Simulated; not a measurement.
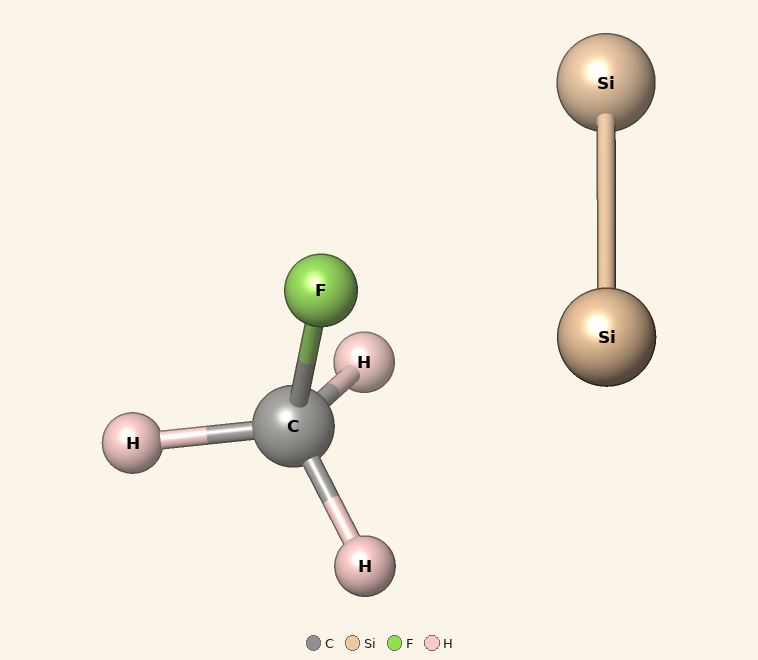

Atoms fade into the background with distance from the viewer. Computed geometry: PBE-D4/def2-SVP optimisation. No frequency run is at hand to confirm it as a minimum.

> Which symmetry elements does this geometry have?

It has 1 mirror plane, so the point group is Cs. The group has 2 operations. The geometry is achiral, and symmetry allows a dipole moment.

Timing: the run behind this (7 atoms in its input) took 26 s of wall time on 2 threads of Intel Xeon Platinum 8375C. The host was shared with other jobs. The program was a development build.
